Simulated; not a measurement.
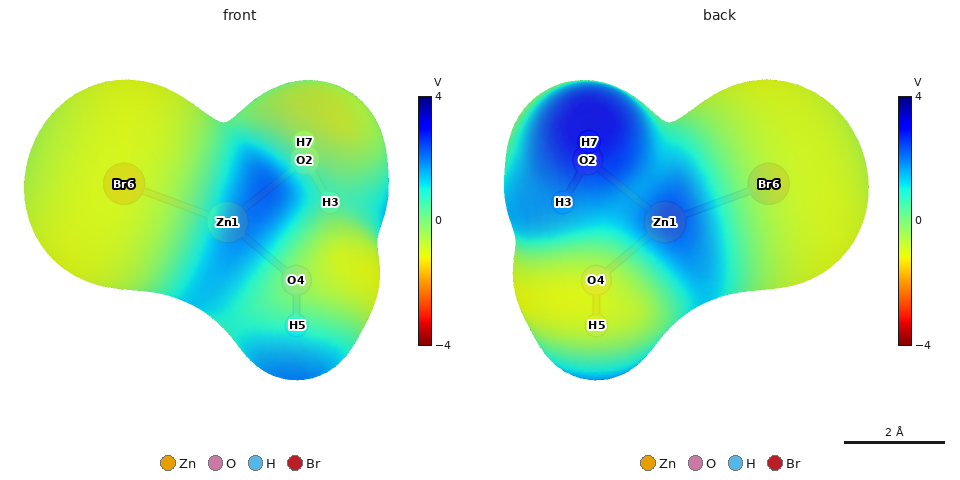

Figure. BrH3O2Zn. The electrostatic potential painted on the density surface at 0.002 e/bohr³, seen from the front and from behind; red is negative and blue positive.

The calculation used RKS PBE0/def2-SVP.

Input

```
crystal:
  periodic: [false, false, false]
  atoms:
    - { symbol: Zn, position_ang: [-0.335938, -0.033647, 0.029439] }
    - { symbol: O, position_ang: [-0.341096, 0.269215, 1.79294] }
    - { symbol: H, position_ang: [-0.883367, -0.339689, 2.30655] }
    - { symbol: O, position_ang: [-0.42672, -0.188039, -1.724977] }
    - { symbol: H, position_ang: [0.352181, -0.597702, -2.115724] }
    - { symbol: Br, position_ang: [2.923215, -0.976664, 1.285697] }
    - { symbol: H, position_ang: [1.754724, -0.358574, 1.999775] }
basis:
  gaussian: { orbitals: def2-SVP }
hamiltonian:
  xc: pbe0
relax:
  f_tol: 0.03
  max_steps: 50
output:
  orbitals: {}
```

Command:

```sh
dft run input.yaml --threads 2 --pin off --max-ram 3072MiB --backend cpu --events-out ev --progress --plain --runs-dir out
```

The fields are those of the run's last geometry, not of the input's.

Q: Describe the electrostatic potential map.

A: The most negative region (about −1.1 V, or −25 kcal/mol for a unit charge) lies over O4, the most positive (about +3.1 V, or +71 kcal/mol for a unit charge) over H7. O4 is a likely acceptor of a hydrogen bond.

The PBE0/def2-SVP relaxation behind this (7 atoms in its input) took 1.7 min on 2 threads of Arm Neoverse V1, with a peak memory of 0.26 GiB. The host was shared, and the program was a development build.
